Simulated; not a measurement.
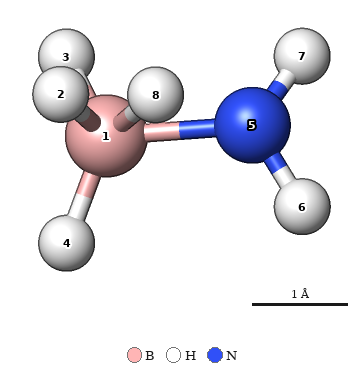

**Figure 1.** The input geometry (ball-and-stick view, seen at a tilt; atoms are numbered from 1 in the order of the input).

Molecular dynamics of BNH₆ (part 1 of 4)

- system: BNH₆
- method: RKS r2SCANh-D4/def2-SVPD

It belongs to a series of runs on one base structure; here: dynamics from the highest image of the converged band. Figures and captions count atoms from 1; the log counts them from 0 in places.

Output
```
Engine: dft, x86_64-unknown-linux-gnu
Functional definition: r2SCANh
  parameter a = 0.1
  parameter k0 = 0.174
  parameter k1 = 0.065
  parameter a1 = 4.9479
  exchange = (1 - a)*r2scan_x(k0 = k0, k1 = k1, a1 = a1) + a*exact_x
  correlation = r2scan_c
718 factors; their error is unknown
mean field evaluation 1: about -2254.7291 eV, gradient 4.7e1 eV
mean field evaluation 2: about -2249.1969 eV, gradient 6.7e1 eV
mean field evaluation 4: about -2259.5510 eV, gradient 2.0e0 eV
mean field evaluation 8: about -2259.5463 eV, gradient 2.4e-2 eV
mean field -2259.54628031 eV, -83.0367942258 hartree, gradient 1.7e-5 eV, S^2 0.000000; 0 other end points of the search recorded, 0 dependent functions left out
the calculation of the forces begins
reference -2259.54628929 eV, -83.0367945560 hartree; 9, 9 occupied and 79, 79 virtual orbitals, 718 factors
md step     0: t =     0.00 fs  T =   300.0 K  F+E_penalty+E_count = -2259.56407728 eV  E_kin = 0.232668 eV  conserved = -2259.33140928 eV  (24 SCF iters)
these checks for a lower state are left out or cut short: starts, cluster_reference, orbital_swaps, neighbouring_geometries, increment
718 factors; their error is unknown
mean field evaluation 16: about -2259.5549 eV, gradient 3.6e-3 eV
mean field -2259.53871306 eV, -83.0365161344 hartree, gradient 2.2e-5 eV, S^2 0.000000; 0 other end points of the search recorded, 0 dependent functions left out
the calculation of the forces begins
reference -2259.53872203 eV, -83.0365164644 hartree; 9, 9 occupied and 79, 79 virtual orbitals, 718 factors
md step     1: t =     0.50 fs  T =   290.4 K  F+E_penalty+E_count = -2259.55647617 eV  E_kin = 0.225204 eV  conserved = -2259.33127256 eV  (28 SCF iters)
[... from here on the SCF iterations and repeated set-up lines of each step are left out, up to the last step ...]
md step     2: t =     1.00 fs  T =   264.4 K  F+E_penalty+E_count = -2259.53597280 eV  E_kin = 0.205081 eV  conserved = -2259.33089155 eV  (28 SCF iters)
md step     3: t =     1.50 fs  T =   229.7 K  F+E_penalty+E_count = -2259.50853131 eV  E_kin = 0.178113 eV  conserved = -2259.33041869 eV  (28 SCF iters)
md step     4: t =     2.00 fs  T =   195.3 K  F+E_penalty+E_count = -2259.48152909 eV  E_kin = 0.151486 eV  conserved = -2259.33004320 eV  (28 SCF iters)
md step     5: t =     2.50 fs  T =   168.8 K  F+E_penalty+E_count = -2259.46084543 eV  E_kin = 0.130950 eV  conserved = -2259.32989503 eV  (28 SCF iters)
md step     6: t =     3.00 fs  T =   153.3 K  F+E_penalty+E_count = -2259.44885844 eV  E_kin = 0.118879 eV  conserved = -2259.32997966 eV  (28 SCF iters)
md step     7: t =     3.50 fs  T =   147.2 K  F+E_penalty+E_count = -2259.44431957 eV  E_kin = 0.114124 eV  conserved = -2259.33019526 eV  (28 SCF iters)
md step     8: t =     4.00 fs  T =   146.3 K  F+E_penalty+E_count = -2259.44388014 eV  E_kin = 0.113471 eV  conserved = -2259.33040897 eV  (28 SCF iters)
md step     9: t =     4.50 fs  T =   146.5 K  F+E_penalty+E_count = -2259.44414019 eV  E_kin = 0.113611 eV  conserved = -2259.33052909 eV  (28 SCF iters)
md step    10: t =     5.00 fs  T =   145.2 K  F+E_penalty+E_count = -2259.44311637 eV  E_kin = 0.112584 eV  conserved = -2259.33053216 eV  (28 SCF iters)
md step    11: t =     5.50 fs  T =   142.1 K  F+E_penalty+E_count = -2259.44066378 eV  E_kin = 0.110210 eV  conserved = -2259.33045351 eV  (27 SCF iters)
md step    12: t =     6.00 fs  T =   138.7 K  F+E_penalty+E_count = -2259.43795652 eV  E_kin = 0.107594 eV  conserved = -2259.33036251 eV  (28 SCF iters)
md step    13: t =     6.50 fs  T =   136.8 K  F+E_penalty+E_count = -2259.43641561 eV  E_kin = 0.106086 eV  conserved = -2259.33032928 eV  (28 SCF iters)
md step    14: t =     7.00 fs  T =   137.0 K  F+E_penalty+E_count = -2259.43662286 eV  E_kin = 0.106236 eV  conserved = -2259.33038675 eV  (28 SCF iters)
md step    15: t =     7.50 fs  T =   138.4 K  F+E_penalty+E_count = -2259.43781599 eV  E_kin = 0.107312 eV  conserved = -2259.33050443 eV  (28 SCF iters)
md step    16: t =     8.00 fs  T =   138.9 K  F+E_penalty+E_count = -2259.43834595 eV  E_kin = 0.107747 eV  conserved = -2259.33059922 eV  (28 SCF iters)
md step    17: t =     8.50 fs  T =   137.1 K  F+E_penalty+E_count = -2259.43693316 eV  E_kin = 0.106352 eV  conserved = -2259.33058079 eV  (25 SCF iters)
md step    18: t =     9.00 fs  T =   133.6 K  F+E_penalty+E_count = -2259.43403480 eV  E_kin = 0.103629 eV  conserved = -2259.33040561 eV  (28 SCF iters)
md step    19: t =     9.50 fs  T =   132.0 K  F+E_penalty+E_count = -2259.43250422 eV  E_kin = 0.102396 eV  conserved = -2259.33010818 eV  (28 SCF iters)
md step    20: t =    10.00 fs  T =   138.3 K  F+E_penalty+E_count = -2259.43705074 eV  E_kin = 0.107253 eV  conserved = -2259.32979821 eV  (28 SCF iters)
md step    21: t =    10.50 fs  T =   158.5 K  F+E_penalty+E_count = -2259.45253872 eV  E_kin = 0.122915 eV  conserved = -2259.32962365 eV  (28 SCF iters)
md step    22: t =    11.00 fs  T =   196.0 K  F+E_penalty+E_count = -2259.48170991 eV  E_kin = 0.152004 eV  conserved = -2259.32970602 eV  (28 SCF iters)
md step    23: t =    11.50 fs  T =   249.2 K  F+E_penalty+E_count = -2259.52333693 eV  E_kin = 0.193264 eV  conserved = -2259.33007293 eV  (28 SCF iters)
md step    24: t =    12.00 fs  T =   311.0 K  F+E_penalty+E_count = -2259.57184159 eV  E_kin = 0.241212 eV  conserved = -2259.33062920 eV  (28 SCF iters)
md step    25: t =    12.50 fs  T =   370.8 K  F+E_penalty+E_count = -2259.61880333 eV  E_kin = 0.287610 eV  conserved = -2259.33119334 eV  (28 SCF iters)
md step    26: t =    13.00 fs  T =   418.1 K  F+E_penalty+E_count = -2259.65581768 eV  E_kin = 0.324249 eV  conserved = -2259.33156831 eV  (28 SCF iters)
md step    27: t =    13.50 fs  T =   446.1 K  F+E_penalty+E_count = -2259.67761388 eV  E_kin = 0.346014 eV  conserved = -2259.33159994 eV  (27 SCF iters)
md step    28: t =    14.00 fs  T =   455.5 K  F+E_penalty+E_count = -2259.68445974 eV  E_kin = 0.353242 eV  conserved = -2259.33121792 eV  (28 SCF iters)
md step    29: t =    14.50 fs  T =   454.6 K  F+E_penalty+E_count = -2259.68309503 eV  E_kin = 0.352591 eV  conserved = -2259.33050372 eV  (28 SCF iters)
md step    30: t =    15.00 fs  T =   458.2 K  F+E_penalty+E_count = -2259.68514229 eV  E_kin = 0.355372 eV  conserved = -2259.32977026 eV  (28 SCF iters)
md step    31: t =    15.50 fs  T =   480.9 K  F+E_penalty+E_count = -2259.70231614 eV  E_kin = 0.372930 eV  conserved = -2259.32938593 eV  (28 SCF iters)
md step    32: t =    16.00 fs  T =   529.8 K  F+E_penalty+E_count = -2259.74051250 eV  E_kin = 0.410900 eV  conserved = -2259.32961241 eV  (27 SCF iters)
md step    33: t =    16.50 fs  T =   600.8 K  F+E_penalty+E_count = -2259.79626590 eV  E_kin = 0.465967 eV  conserved = -2259.33029848 eV  (28 SCF iters)
md step    34: t =    17.00 fs  T =   680.8 K  F+E_penalty+E_count = -2259.85900397 eV  E_kin = 0.527983 eV  conserved = -2259.33102075 eV  (28 SCF iters)
md step    35: t =    17.50 fs  T =   755.5 K  F+E_penalty+E_count = -2259.91736752 eV  E_kin = 0.585941 eV  conserved = -2259.33142672 eV  (25 SCF iters)
md step    36: t =    18.00 fs  T =   816.6 K  F+E_penalty+E_count = -2259.96470145 eV  E_kin = 0.633292 eV  conserved = -2259.33140902 eV  (27 SCF iters, 3 dispersion substeps)
md step    37: t =    18.50 fs  T =   863.8 K  F+E_penalty+E_count = -2260.00096044 eV  E_kin = 0.669899 eV  conserved = -2259.33106165 eV  (28 SCF iters, 3 dispersion substeps)
md step    38: t =    19.00 fs  T =   903.6 K  F+E_penalty+E_count = -2260.03136166 eV  E_kin = 0.700779 eV  conserved = -2259.33058298 eV  (27 SCF iters, 3 dispersion substeps)
md step    39: t =    19.50 fs  T =   945.2 K  F+E_penalty+E_count = -2260.06326354 eV  E_kin = 0.733060 eV  conserved = -2259.33020321 eV  (27 SCF iters, 3 dispersion substeps)
md step    40: t =    20.00 fs  T =   995.9 K  F+E_penalty+E_count = -2260.10253690 eV  E_kin = 0.772411 eV  conserved = -2259.33012583 eV  (26 SCF iters, 3 dispersion substeps)
md step    41: t =    20.50 fs  T =  1057.3 K  F+E_penalty+E_count = -2260.15043053 eV  E_kin = 0.819981 eV  conserved = -2259.33044935 eV  (27 SCF iters, 3 dispersion substeps)
md step    42: t =    21.00 fs  T =  1123.1 K  F+E_penalty+E_count = -2260.20212308 eV  E_kin = 0.871046 eV  conserved = -2259.33107754 eV  (28 SCF iters, 3 dispersion substeps)
md step    43: t =    21.50 fs  T =  1181.9 K  F+E_penalty+E_count = -2260.24834898 eV  E_kin = 0.916668 eV  conserved = -2259.33168084 eV  (28 SCF iters, 3 dispersion substeps)
md step    44: t =    22.00 fs  T =  1223.4 K  F+E_penalty+E_count = -2260.28059618 eV  E_kin = 0.948795 eV  conserved = -2259.33180157 eV  (28 SCF iters, 3 dispersion substeps)
md step    45: t =    22.50 fs  T =  1246.6 K  F+E_penalty+E_count = -2260.29795502 eV  E_kin = 0.966777 eV  conserved = -2259.33117787 eV  (28 SCF iters, 3 dispersion substeps)
md step    46: t =    23.00 fs  T =  1264.1 K  F+E_penalty+E_count = -2260.31054547 eV  E_kin = 0.980393 eV  conserved = -2259.33015240 eV  (28 SCF iters, 3 dispersion substeps)
md step    47: t =    23.50 fs  T =  1295.0 K  F+E_penalty+E_count = -2260.33396912 eV  E_kin = 1.004387 eV  conserved = -2259.32958185 eV  (28 SCF iters, 3 dispersion substeps)
md step    48: t =    24.00 fs  T =  1349.8 K  F+E_penalty+E_count = -2260.37681259 eV  E_kin = 1.046841 eV  conserved = -2259.32997189 eV  (28 SCF iters, 3 dispersion substeps)
md step    49: t =    24.50 fs  T =  1421.6 K  F+E_penalty+E_count = -2260.43345636 eV  E_kin = 1.102565 eV  conserved = -2259.33089113 eV  (28 SCF iters, 3 dispersion substeps)
md step    50: t =    25.00 fs  T =  1493.8 K  F+E_penalty+E_count = -2260.49008199 eV  E_kin = 1.158506 eV  conserved = -2259.33157566 eV  (27 SCF iters, 3 dispersion substeps)
md step    51: t =    25.50 fs  T =  1552.6 K  F+E_penalty+E_count = -2260.53584286 eV  E_kin = 1.204133 eV  conserved = -2259.33171004 eV  (27 SCF iters, 3 dispersion substeps)
md step    52: t =    26.00 fs  T =  1594.5 K  F+E_penalty+E_count = -2260.56809383 eV  E_kin = 1.236643 eV  conserved = -2259.33145090 eV  (27 SCF iters, 3 dispersion substeps)
md step    53: t =    26.50 fs  T =  1624.0 K  F+E_penalty+E_count = -2260.59054042 eV  E_kin = 1.259477 eV  conserved = -2259.33106366 eV  (27 SCF iters, 3 dispersion substeps)
md step    54: t =    27.00 fs  T =  1648.5 K  F+E_penalty+E_count = -2260.60921603 eV  E_kin = 1.278487 eV  conserved = -2259.33072890 eV  (26 SCF iters, 3 dispersion substeps)
md step    55: t =    27.50 fs  T =  1674.9 K  F+E_penalty+E_count = -2260.62949313 eV  E_kin = 1.298949 eV  conserved = -2259.33054429 eV  (26 SCF iters, 3 dispersion substeps)
md step    56: t =    28.00 fs  T =  1707.0 K  F+E_penalty+E_count = -2260.65444508 eV  E_kin = 1.323907 eV  conserved = -2259.33053815 eV  (26 SCF iters, 3 dispersion substeps)
md step    57: t =    28.50 fs  T =  1745.1 K  F+E_penalty+E_count = -2260.68416803 eV  E_kin = 1.353426 eV  conserved = -2259.33074162 eV  (27 SCF iters, 3 dispersion substeps)
md step    58: t =    29.00 fs  T =  1785.3 K  F+E_penalty+E_count = -2260.71564741 eV  E_kin = 1.384610 eV  conserved = -2259.33103725 eV  (28 SCF iters, 3 dispersion substeps)
md step    59: t =    29.50 fs  T =  1822.5 K  F+E_penalty+E_count = -2260.74463555 eV  E_kin = 1.413467 eV  conserved = -2259.33116816 eV  (28 SCF iters, 3 dispersion substeps)
md step    60: t =    30.00 fs  T =  1855.0 K  F+E_penalty+E_count = -2260.76957144 eV  E_kin = 1.438654 eV  conserved = -2259.33091768 eV  (28 SCF iters, 3 dispersion substeps)
md step    61: t =    30.50 fs  T =  1887.8 K  F+E_penalty+E_count = -2260.79451091 eV  E_kin = 1.464067 eV  conserved = -2259.33044431 eV  (28 SCF iters, 3 dispersion substeps)
md step    62: t =    31.00 fs  T =  1928.6 K  F+E_penalty+E_count = -2260.82615199 eV  E_kin = 1.495770 eV  conserved = -2259.33038215 eV  (28 SCF iters, 3 dispersion substeps)
md step    63: t =    31.50 fs  T =  1977.7 K  F+E_penalty+E_count = -2260.86489201 eV  E_kin = 1.533854 eV  conserved = -2259.33103787 eV  (28 SCF iters, 3 dispersion substeps)
md step    64: t =    32.00 fs  T =  2022.7 K  F+E_penalty+E_count = -2260.90060247 eV  E_kin = 1.568689 eV  conserved = -2259.33191330 eV  (27 SCF iters, 3 dispersion substeps)
md step    65: t =    32.50 fs  T =  2047.0 K  F+E_penalty+E_count = -2260.91984363 eV  E_kin = 1.587579 eV  conserved = -2259.33226428 eV  (28 SCF iters, 3 dispersion substeps)
md step    66: t =    33.00 fs  T =  2043.4 K  F+E_penalty+E_count = -2260.91665627 eV  E_kin = 1.584760 eV  conserved = -2259.33189631 eV  (28 SCF iters, 3 dispersion substeps)
md step    67: t =    33.50 fs  T =  2017.7 K  F+E_penalty+E_count = -2260.89597505 eV  E_kin = 1.564832 eV  conserved = -2259.33114293 eV  (28 SCF iters, 3 dispersion substeps)
md step    68: t =    34.00 fs  T =  1983.8 K  F+E_penalty+E_count = -2260.86902883 eV  E_kin = 1.538590 eV  conserved = -2259.33043851 eV  (27 SCF iters, 3 dispersion substeps)
md step    69: t =    34.50 fs  T =  1955.4 K  F+E_penalty+E_count = -2260.84662858 eV  E_kin = 1.516556 eV  conserved = -2259.33007232 eV  (27 SCF iters, 3 dispersion substeps)
md step    70: t =    35.00 fs  T =  1939.8 K  F+E_penalty+E_count = -2260.83455299 eV  E_kin = 1.504422 eV  conserved = -2259.33013078 eV  (27 SCF iters, 3 dispersion substeps)
md step    71: t =    35.50 fs  T =  1935.9 K  F+E_penalty+E_count = -2260.83198440 eV  E_kin = 1.501425 eV  conserved = -2259.33055950 eV  (28 SCF iters, 3 dispersion substeps)
md step    72: t =    36.00 fs  T =  1935.5 K  F+E_penalty+E_count = -2260.83231515 eV  E_kin = 1.501128 eV  conserved = -2259.33118754 eV  (28 SCF iters, 3 dispersion substeps)
md step    73: t =    36.50 fs  T =  1926.6 K  F+E_penalty+E_count = -2260.82594377 eV  E_kin = 1.494223 eV  conserved = -2259.33172046 eV  (26 SCF iters, 3 dispersion substeps)
md step    74: t =    37.00 fs  T =  1899.7 K  F+E_penalty+E_count = -2260.80506845 eV  E_kin = 1.473294 eV  conserved = -2259.33177465 eV  (28 SCF iters, 3 dispersion substeps)
md step    75: t =    37.50 fs  T =  1854.5 K  F+E_penalty+E_count = -2260.76944553 eV  E_kin = 1.438302 eV  conserved = -2259.33114388 eV  (28 SCF iters, 3 dispersion substeps)
md step    76: t =    38.00 fs  T =  1803.8 K  F+E_penalty+E_count = -2260.72913455 eV  E_kin = 1.398993 eV  conserved = -2259.33014135 eV  (28 SCF iters, 3 dispersion substeps)
md step    77: t =    38.50 fs  T =  1766.1 K  F+E_penalty+E_count = -2260.69926541 eV  E_kin = 1.369678 eV  conserved = -2259.32958714 eV  (27 SCF iters, 3 dispersion substeps)
md step    78: t =    39.00 fs  T =  1750.9 K  F+E_penalty+E_count = -2260.68795846 eV  E_kin = 1.357940 eV  conserved = -2259.33001811 eV  (27 SCF iters, 3 dispersion substeps)
md step    79: t =    39.50 fs  T =  1750.7 K  F+E_penalty+E_count = -2260.68880978 eV  E_kin = 1.357809 eV  conserved = -2259.33100121 eV  (27 SCF iters, 3 dispersion substeps)
md step    80: t =    40.00 fs  T =  1747.6 K  F+E_penalty+E_count = -2260.68701610 eV  E_kin = 1.355353 eV  conserved = -2259.33166319 eV  (27 SCF iters, 3 dispersion substeps)
md step    81: t =    40.50 fs  T =  1728.4 K  F+E_penalty+E_count = -2260.67209984 eV  E_kin = 1.340510 eV  conserved = -2259.33158990 eV  (28 SCF iters, 3 dispersion substeps)
md step    82: t =    41.00 fs  T =  1693.7 K  F+E_penalty+E_count = -2260.64455191 eV  E_kin = 1.313583 eV  conserved = -2259.33096919 eV  (28 SCF iters, 3 dispersion substeps)
md step    83: t =    41.50 fs  T =  1654.7 K  F+E_penalty+E_count = -2260.61354404 eV  E_kin = 1.283334 eV  conserved = -2259.33021024 eV  (28 SCF iters, 3 dispersion substeps)
md step    84: t =    42.00 fs  T =  1626.0 K  F+E_penalty+E_count = -2260.59072099 eV  E_kin = 1.261054 eV  conserved = -2259.32966693 eV  (27 SCF iters, 3 dispersion substeps)
md step    85: t =    42.50 fs  T =  1618.2 K  F+E_penalty+E_count = -2260.58455157 eV  E_kin = 1.255005 eV  conserved = -2259.32954620 eV  (28 SCF iters, 3 dispersion substeps)
md step    86: t =    43.00 fs  T =  1633.6 K  F+E_penalty+E_count = -2260.59690369 eV  E_kin = 1.266992 eV  conserved = -2259.32991206 eV  (27 SCF iters, 3 dispersion substeps)
md step    87: t =    43.50 fs  T =  1665.0 K  F+E_penalty+E_count = -2260.62200458 eV  E_kin = 1.291336 eV  conserved = -2259.33066834 eV  (28 SCF iters, 3 dispersion substeps)
md step    88: t =    44.00 fs  T =  1697.5 K  F+E_penalty+E_count = -2260.64807379 eV  E_kin = 1.316547 eV  conserved = -2259.33152674 eV  (28 SCF iters, 3 dispersion substeps)
md step    89: t =    44.50 fs  T =  1714.9 K  F+E_penalty+E_count = -2260.66205039 eV  E_kin = 1.330017 eV  conserved = -2259.33203376 eV  (27 SCF iters, 3 dispersion substeps)
md step    90: t =    45.00 fs  T =  1708.2 K  F+E_penalty+E_count = -2260.65661617 eV  E_kin = 1.324817 eV  conserved = -2259.33179956 eV  (28 SCF iters, 3 dispersion substeps)
md step    91: t =    45.50 fs  T =  1682.5 K  F+E_penalty+E_count = -2260.63578293 eV  E_kin = 1.304874 eV  conserved = -2259.33090850 eV  (28 SCF iters, 3 dispersion substeps)
md step    92: t =    46.00 fs  T =  1654.4 K  F+E_penalty+E_count = -2260.61315340 eV  E_kin = 1.283090 eV  conserved = -2259.33006382 eV  (26 SCF iters, 3 dispersion substeps)
md step    93: t =    46.50 fs  T =  1639.5 K  F+E_penalty+E_count = -2260.60148873 eV  E_kin = 1.271545 eV  conserved = -2259.32994382 eV  (27 SCF iters, 3 dispersion substeps)
md step    94: t =    47.00 fs  T =  1640.8 K  F+E_penalty+E_count = -2260.60296971 eV  E_kin = 1.272537 eV  conserved = -2259.33043282 eV  (28 SCF iters, 3 dispersion substeps)
md step    95: t =    47.50 fs  T =  1650.0 K  F+E_penalty+E_count = -2260.61057494 eV  E_kin = 1.279673 eV  conserved = -2259.33090228 eV  (28 SCF iters, 3 dispersion substeps)
md step    96: t =    48.00 fs  T =  1658.1 K  F+E_penalty+E_count = -2260.61699318 eV  E_kin = 1.285993 eV  conserved = -2259.33100027 eV  (27 SCF iters, 3 dispersion substeps)
md step    97: t =    48.50 fs  T =  1662.5 K  F+E_penalty+E_count = -2260.62019480 eV  E_kin = 1.289378 eV  conserved = -2259.33081657 eV  (27 SCF iters, 3 dispersion substeps)
md step    98: t =    49.00 fs  T =  1665.9 K  F+E_penalty+E_count = -2260.62260891 eV  E_kin = 1.292039 eV  conserved = -2259.33057020 eV  (28 SCF iters, 3 dispersion substeps)
md step    99: t =    49.50 fs  T =  1673.0 K  F+E_penalty+E_count = -2260.62792041 eV  E_kin = 1.297521 eV  conserved = -2259.33039967 eV  (28 SCF iters, 3 dispersion substeps)
md step   100: t =    50.00 fs  T =  1687.0 K  F+E_penalty+E_count = -2260.63875516 eV  E_kin = 1.308394 eV  conserved = -2259.33036145 eV  (28 SCF iters, 3 dispersion substeps)
md step   101: t =    50.50 fs  T =  1708.6 K  F+E_penalty+E_count = -2260.65563298 eV  E_kin = 1.325153 eV  conserved = -2259.33047983 eV  (28 SCF iters, 3 dispersion substeps)
md step   102: t =    51.00 fs  T =  1735.3 K  F+E_penalty+E_count = -2260.67655186 eV  E_kin = 1.345800 eV  conserved = -2259.33075210 eV  (29 SCF iters, 3 dispersion substeps)
md step   103: t =    51.50 fs  T =  1761.5 K  F+E_penalty+E_count = -2260.69719265 eV  E_kin = 1.366112 eV  conserved = -2259.33108110 eV  (27 SCF iters, 3 dispersion substeps)
md step   104: t =    52.00 fs  T =  1781.2 K  F+E_penalty+E_count = -2260.71266180 eV  E_kin = 1.381433 eV  conserved = -2259.33122864 eV  (28 SCF iters, 3 dispersion substeps)
md step   105: t =    52.50 fs  T =  1792.6 K  F+E_penalty+E_count = -2260.72123420 eV  E_kin = 1.390301 eV  conserved = -2259.33093343 eV  (28 SCF iters, 3 dispersion substeps)
md step   106: t =    53.00 fs  T =  1802.2 K  F+E_penalty+E_count = -2260.72796505 eV  E_kin = 1.397699 eV  conserved = -2259.33026595 eV  (28 SCF iters, 3 dispersion substeps)
md step   107: t =    53.50 fs  T =  1822.3 K  F+E_penalty+E_count = -2260.74309558 eV  E_kin = 1.413272 eV  conserved = -2259.32982315 eV  (28 SCF iters, 3 dispersion substeps)
md step   108: t =    54.00 fs  T =  1860.6 K  F+E_penalty+E_count = -2260.77318952 eV  E_kin = 1.443014 eV  conserved = -2259.33017579 eV  (27 SCF iters, 3 dispersion substeps)
md step   109: t =    54.50 fs  T =  1911.0 K  F+E_penalty+E_count = -2260.81316351 eV  E_kin = 1.482078 eV  conserved = -2259.33108515 eV  (27 SCF iters, 3 dispersion substeps)
md step   110: t =    55.00 fs  T =  1957.2 K  F+E_penalty+E_count = -2260.84970442 eV  E_kin = 1.517951 eV  conserved = -2259.33175381 eV  (27 SCF iters, 3 dispersion substeps)
```

Time and hardware: the r2SCANh-D4/def2-SVPD dynamics run behind this (8 atoms in its input) took 3.5 min of wall time on 2 threads of AMD EPYC 7R32 (Zen 2), with a peak memory of 0.21 GiB. Command: `dft run input.yaml --threads 2 --pin off --max-ram 3072MiB --backend cpu --events-out ev --progress --plain --runs-dir out`. The host was shared, and the program was a development build.
